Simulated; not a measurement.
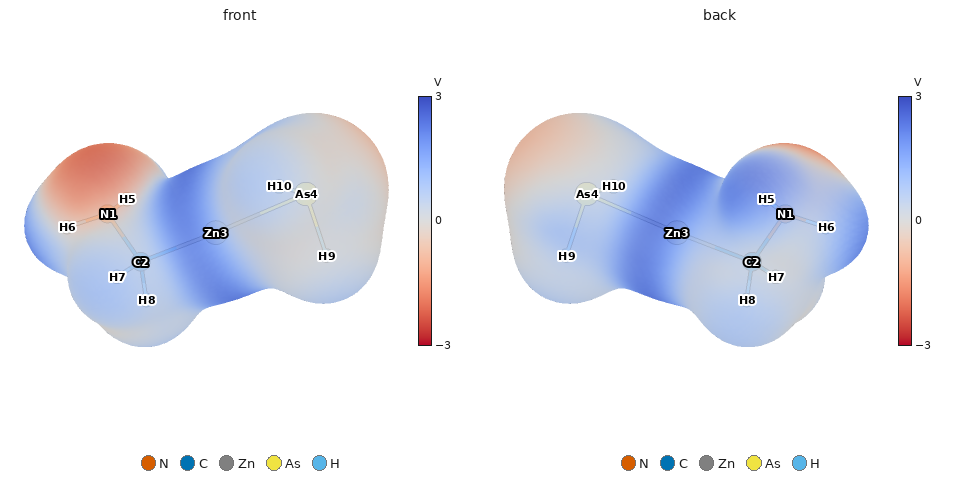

*CH$_{6}$AsNZn. The electrostatic potential painted on the density surface at 0.004 e/bohr³, seen from the front and from behind; red is negative and blue positive.*

Geometry: PBE0-D4/def2-TZVP.

Theory: RKS PBE0-D4/def2-TZVPP.

```yaml
atoms:
  - { symbol: N, position_ang: [-1.8430, -0.9445, -0.0565] }
  - { symbol: C, position_ang: [-0.3969, -1.1657, -0.0044] }
  - { symbol: Zn, position_ang: [0.5549, 0.5593, -0.0940] }
  - { symbol: As, position_ang: [1.6310, 2.6886, -0.2131] }
  - { symbol: H, position_ang: [-2.1259, -0.5900, -0.9603] }
  - { symbol: H, position_ang: [-2.3515, -1.8106, 0.0836] }
  - { symbol: H, position_ang: [-0.1464, -1.5764, 0.9803] }
  - { symbol: H, position_ang: [-0.0125, -1.8846, -0.7431] }
  - { symbol: H, position_ang: [2.9865, 1.9920, -0.3032] }
  - { symbol: H, position_ang: [1.7038, 2.7319, 1.3107] }
```

Which sites attract a positive test charge, and which a negative one?

Answer. A positive charge is drawn to the negative regions and a negative charge to the positive ones. The most negative region (about −2.0 V) lies over N1, the most positive (about +2.3 V) over Zn3. N1 is a likely acceptor of a hydrogen bond.

Time and hardware: the PBE0-D4/def2-TZVPP single point behind this (10 atoms in its input) took 4.9 s of wall time on 4 threads of Arm Neoverse V1. Command: `dft run in.yaml --threads 4 --pin off --events-out ev --progress --plain --max-ram 10444MiB`. The host was shared, so the time is rough. The program was a development build.
